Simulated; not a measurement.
System: Pd(111).

The structure is that after relaxation.

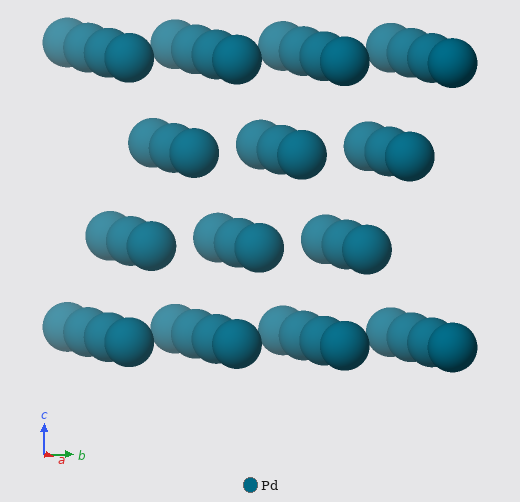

The structure (palladium blue). 3×3×1 cells are drawn. Some periodic images of atoms are drawn too.

The cell holds 4 atoms: 4 Pd. Its edges and angles: a = 2.751 Å, b = 2.751 Å, c = 24.738 Å, α = 90.0°, β = 90.0°, γ = 60.0°. Vacuum lies along c.

```xyz
4
Lattice="2.7506 0.0000 0.0000 1.3753 2.3821 0.0000 0.0000 0.0000 24.7377" Properties=species:S:1:pos:R:3
Pd    0.0000    0.0000    9.0000
Pd    1.3753    0.7940   11.2459
Pd    2.7506    1.5881   13.5399
Pd    0.0000    0.0000   15.8436
```

Method: plane-wave DFT, PBE, built-in PAW. Run with cutoff 420 eV, 12×12×1 k-mesh, smearing width 0.1 eV, metal Pd, face 111, adsorbate Cl, site fcc, 4 layers, coverage 0, PAW set soft 2. Values taken over the cell's volume include its vacuum.

Running mean over 2.246 Å of the planar mean; the ramp of the sawtooth is left out.

**Question.** What does the calculation give for the electron's electrostatic potential energy less the Fermi level against z?

In the vacuum the potential turns flat, and its height over the Fermi level, 5.27 eV, is the work function of the face beside that plateau.

Table of electron's electrostatic potential energy less the Fermi level by z:

| z (Å) | electron's electrostatic potential energy less the Fermi level (eV) |
| --- | --- |
| 4 | 5.25 |
| 5 | 5.25 |
| 6 | 5.19 |
| 7 | 4.40 |
| 8 | -3.11 |
| 9 | -8.25 |
| 10 | -8.48 |
| 11 | -8.56 |
| 12 | -8.24 |
| 13 | -8.35 |
| 14 | -8.28 |
| 15 | -7.94 |
| 16 | -8.01 |
| 17 | -1.45 |
| 18 | 4.73 |
| 19 | 5.23 |
| 20 | 5.27 |
| 21 | 5.27 |

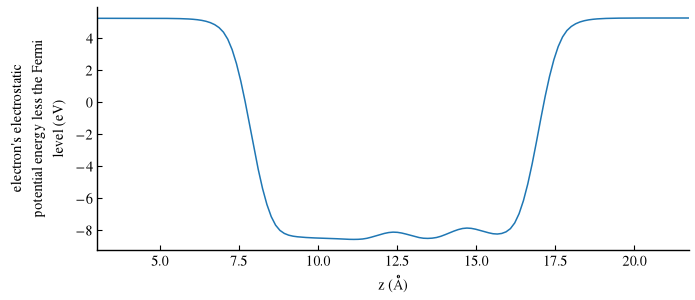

Electron's electrostatic potential energy less the Fermi level, plotted against z.

Measured cost of this study's runs, whether or not they are used above, all on 4 threads of Arm Neoverse V2, shared host:

| run | level | formula | atoms | k-mesh | cutoff | wall time |
| --- | --- | --- | --- | --- | --- | --- |
| relaxation of atoms | PBE | Pd | 4 | 12×12×1 | 420 eV | 10 s |
| relaxation of atoms | PBE | Pd36Cl | 37 | 4×4×1 | 420 eV | 11 min |
| relaxation of atoms and DOS | PBE | Pd16Cl | 17 | 6×6×1 | 420 eV | 2.3 min |
| relaxation of atoms and DOS | PBE | Pd8Cl | 18 | 6×6×1 | 420 eV | 5.2 min |
| relaxation of atoms | PBE | Pd4Cl | 5 | 12×12×1 | 420 eV | 24 s |
| SCF | PBE | Pd16Cl | 17 | 6×6×1 | 1110 eV | 3.4 min |
| SCF | revPBE | Pd16Cl | 17 | 6×6×1 | 420 eV | 41 s |
| SCF | PBEsol | Pd16Cl | 17 | 6×6×1 | 420 eV | 41 s |
| SCF | r2SCAN | Pd16Cl | 17 | 6×6×1 | 500 eV | 1.9 min |
| relaxation of atoms (altered settings) | PBE | Pd4Cl | 5 | 18×18×1 | 420 eV | 72 s |

[Logs are printed without paths, hosts, clocks, repeated set-up lines and the standing remarks that a program may print on its own settings, such as how far it seeks lower states.]

[Hosts, paths, dates, database ids (printed as entryN), source tags and the programs' standing remarks are cut or masked in the printed files.]

[Maps of the electrostatic potential energy from the program leave out the sawtooth potential of an applied field or a dipole correction, so their vacuum need not be flat; planar profiles and work functions include it.]
